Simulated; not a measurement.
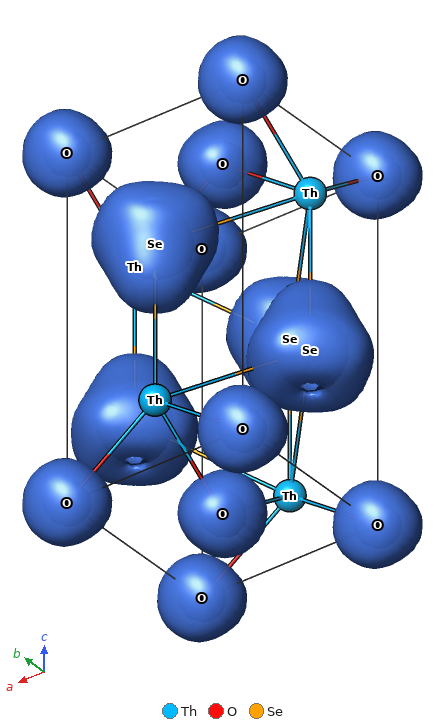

Figure 1: ThSeO. Isosurface of the electron localisation function at 0.75 (blue), seen at an oblique angle. Core shells and regions of very low density are left out. Sticks mark near contacts.

Space group P4/nmm; a generated structure, not necessarily the stable one; built by placing these elements on a known structure type; not relaxed (largest force 0.8 eV/Å); computed pressure about −6 GPa in this cell.

Method: DFT PBEsol, scalar-relativistic, plane waves, PAW.

In a PAW calculation such maps are meaningful between the atoms, not at the nuclei.

```xyz
6
Lattice="3.9735 0.0000 0.0000 0.0000 3.9735 0.0000 0.0000 0.0000 7.4703" Properties=species:S:1:pos:R:3 pbc="T T T"
Th    1.9868    0.0000    1.4063
Th    0.0000    1.9868    6.0640
O     0.0000    0.0000    0.0000
O     1.9868    1.9868    0.0000
Se    1.9868    0.0000    4.7493
Se    0.0000    1.9868    2.7210
```

Q: Identify the bonds, lone pairs and shells in this picture.

A: The ELF exceeds this value in two regions wrapped around O (the valence shell of each) and two regions wrapped around Se (the valence shell of each), counted in one cell of 6 atoms. Regions shared between cells count once.

Values along the shortest contacts:
Th–O (2.43 Å): the ELF is about 0.30 at the midpoint: no localised pair shows between them. Th–Se (3.10 Å): the ELF is about 0.30 at the midpoint (no shared electron pair shows on this line).

Time and hardware: the PBEsol single point behind this (6 atoms in its input) took 11 s of wall time on 4 threads of Arm Neoverse V1, with a peak memory of 0.66 GiB. Launch command: `dft run input.yaml --threads 4 --pin off --max-ram 10240MiB --backend cpu --events-out ev --progress --plain --runs-dir out`. The host was shared, so the time is rough. The program was a development build.
